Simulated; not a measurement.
# Calculations on BH4OCl

### Relaxation

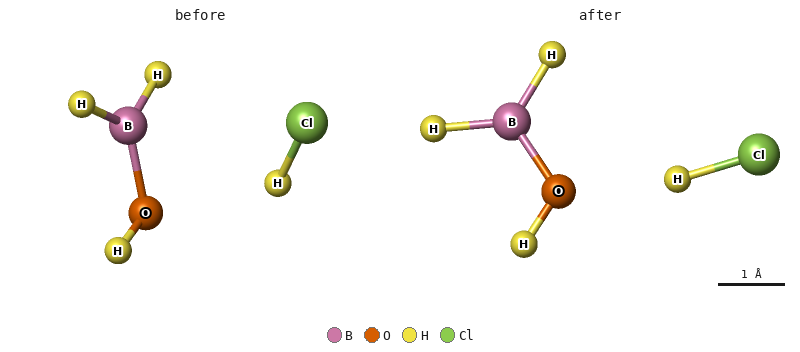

The structure of BH$_{4}$OCl before (left) and after (right) a relaxation, at one scale.

A ball-and-stick model, seen from a free direction.

The run was meant to prepare an end point of a later path (reaction) calculation, from a guessed geometry; whether the relaxed structure still is that end point isn't judged here.

Theory: RKS PBE-D4/def2-SVP.

The input:
```yaml
crystal:
  periodic: [false, false, false]
  atoms:
    - { symbol: B, position_ang: [-0.070816, -0.226679, 0.11824] }
    - { symbol: O, position_ang: [-0.070613, -0.441116, 1.489027] }
    - { symbol: H, position_ang: [-0.973896, -0.572245, 1.832598] }
    - { symbol: H, position_ang: [1.020314, -0.094894, -0.394018] }
    - { symbol: H, position_ang: [-1.114548, -0.24418, -0.510119] }
    - { symbol: Cl, position_ang: [0.083528, 2.745961, 0.840088] }
    - { symbol: H, position_ang: [0.366231, 1.717853, 1.648684] }
basis:
  gaussian: { orbitals: def2-SVP }
hamiltonian:
  xc: pbe
  dispersion: d4
relax:
  f_tol: 0.03
  max_steps: 50
output:
  orbitals: {}
```

Command:
```bash
dft run input.yaml --threads 1 --pin off --max-ram 2048MiB --backend cpu --events-out ev --progress --plain --runs-dir out
```

Summarise the run.

Answer. The largest move after the best rigid fit is that of H5, 1.41 Å. By element the largest moves are H 1.41 Å, Cl 1.05 Å, O 0.77 Å, B 0.26 Å. Some distances before and after: Cl6–H7 1.338 → 1.312 Å, B1–O2 1.387 → 1.364 Å. Bond angles that change, for instance: B1–O2–H3 111.6° → 114.2°. After 19 accepted moves (22 points after the start) the energy has fallen by 0.111 eV. The largest force component goes from 0.7 to 0.0032 eV/Å. The line search rejected the trial steps at points 5, 9, 16 of the run, counted from 0.

Limits of the set-up: the start holds two separate molecules, 2.2 Å apart at their closest, whose relative position is a soft coordinate.

### Relaxation

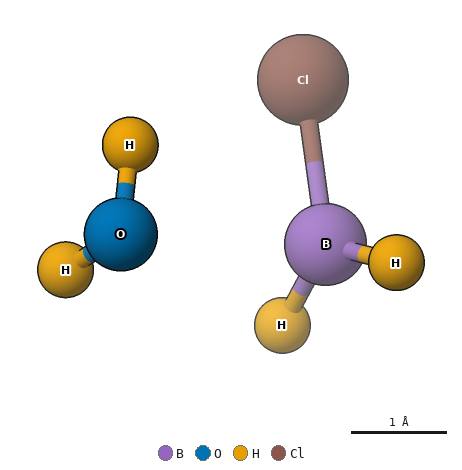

BH$_{4}$OCl, before the relaxation. A ball-and-stick model, seen at a tilt.

The run was meant to prepare an end point of a later path (reaction) calculation, from a guessed geometry; whether the relaxed structure still is that end point isn't judged here.

Computed with RKS PBE-D4/def2-SVP.

Input
```yaml
crystal:
  periodic: [false, false, false]
  atoms:
    - { symbol: B, position_ang: [0.036506, 0.449542, -0.369252] }
    - { symbol: O, position_ang: [-0.019189, -0.193254, 2.143825] }
    - { symbol: H, position_ang: [-0.991968, -0.274879, 2.187954] }
    - { symbol: H, position_ang: [1.106129, -0.071078, -0.59132] }
    - { symbol: H, position_ang: [-1.044922, -0.044464, -0.582305] }
    - { symbol: Cl, position_ang: [0.044231, 2.229701, 0.053585] }
    - { symbol: H, position_ang: [0.109414, 0.789131, 2.182012] }
basis:
  gaussian: { orbitals: def2-SVP }
hamiltonian:
  xc: pbe
  dispersion: d4
relax:
  f_tol: 0.03
  max_steps: 50
```

Launched with:
```bash
dft run input.yaml --threads 1 --pin off --max-ram 2048MiB --backend cpu --events-out ev --progress --plain --runs-dir out
```

Where does the relaxation end?

The largest move after the best rigid fit is that of O2, 0.53 Å. By element the largest moves are O 0.53 Å, H 0.47 Å, B 0.41 Å, Cl 0.24 Å. Near-neighbour distances that change, for instance: B1–O2 2.595 → 1.675 Å, B1–Cl6 1.830 → 1.853 Å, B1–H4 1.210 → 1.217 Å, O2–H7 0.992 → 0.984 Å. New bonds form, among them: B1–O2 (2.59 → 1.67 Å). Among the angles between lasting bonds that change: H4–B1–H5 125.7° → 118.7°, H4–B1–Cl6 117.2° → 113.5°, H5–B1–Cl6 116.3° → 113.8°. Over 18 accepted moves (20 points after the start) the energy falls by 11.9 kcal/mol. The largest force component goes from 0.86 to 0.0079 eV/Å. The line search rejected the trial steps at points 18, 19 of the run, counted from 0. The forces were under the threshold at step 8 (counted from 0), but the run went on from there. The run took 34 s on 1 thread of Arm Neoverse V1 (shared host), peak memory 0.12 GiB.

The structure at the end:

```xyz
7

B    -0.0174    0.3614    0.0227
O    -0.1111   -0.1219    1.6234
H    -1.0204    0.1047    1.9152
H     1.0921   -0.0109   -0.3122
H    -0.9903   -0.1783   -0.4754
Cl   -0.1710    2.2036    0.1534
H     0.4584    0.5261    2.0974
```

The end point in the same view:

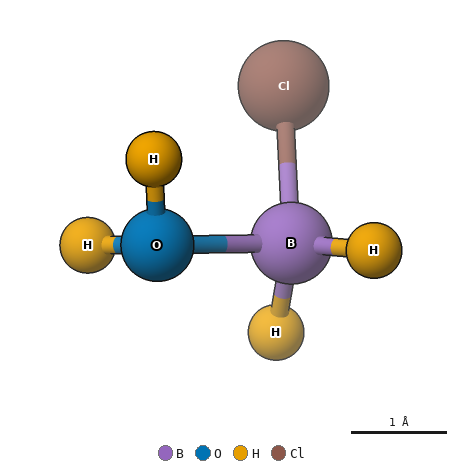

Limits of the set-up: the start holds two separate molecules, 2.6 Å apart at their closest, whose relative position is a soft coordinate.

### Path

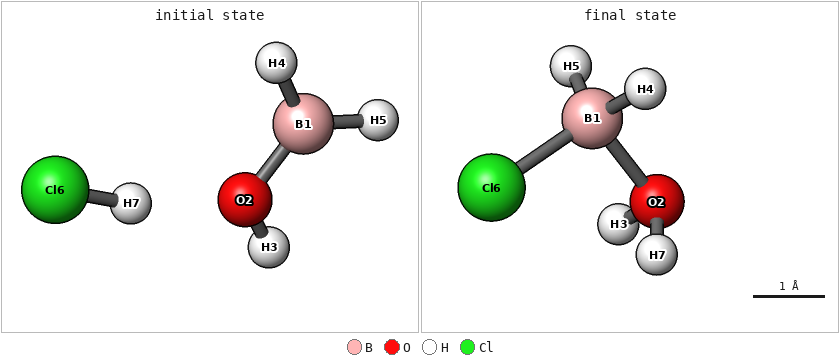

The two relaxed end points of a path for BH₄OCl. A ball-and-stick model, seen at a tilt.

The calculation used RKS PBE-D4/def2-SVP.

Settings: 7 movable images; climbing image; force threshold 0.05 eV/Å; iteration limit 60.

Start:
```xyz
7

B    -0.1374   -0.4331   -0.0161
O    -0.5084    0.1670    1.1509
H    -1.1436   -0.3490    1.6816
H     0.6517    0.1767   -0.7067
H    -0.5966   -1.5223   -0.3115
Cl    0.7907    3.0032    1.6498
H     0.1837    1.8422    1.5766
```

End:
```xyz
7

B     0.0293    0.3518    0.0313
O    -0.1444   -0.1030    1.6336
H    -1.0802    0.0854    1.8619
H     1.1743    0.0266   -0.2241
H    -0.8833   -0.2440   -0.5148
Cl   -0.2181    2.1868    0.1091
H     0.3626    0.5811    2.1275
```

Predict the minimum-energy path and its barrier.

The highest point, image 5, lies 0.57 eV above the start and 0.58 eV above the end; the end is at −0.01 eV relative to the start. Breaking: Cl6–H7 (1.31 → 1.49 at the top → 2.64 Å). Forming: B1–Cl6 (3.93 → 2.23 at the top → 1.85 Å), O2–H7 (1.86 → 1.34 at the top → 0.98 Å). The band is converged. At the top, the vibrational analysis gives one imaginary mode (771i cm⁻¹), as a transition state must have.

Energies of the converged images:

```tsv
image	path (Å)	E (eV)
0	0.00	0.000
1	0.61	0.011
2	1.22	0.034
3	1.83	0.059
4	2.44	0.161
5	3.05	0.570
6	3.52	0.114
7	3.98	-0.009
8	4.44	-0.012
```

The geometry at the top of the path:

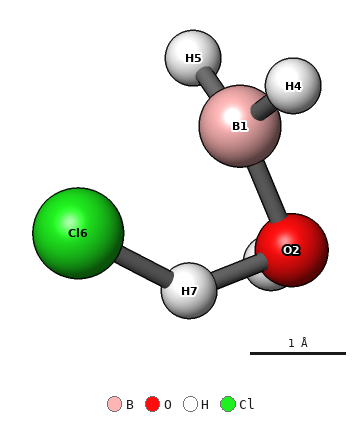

The run took 2.3 min on 1 thread of Arm Neoverse V1, on a shared host, peak memory 0.12 GiB.
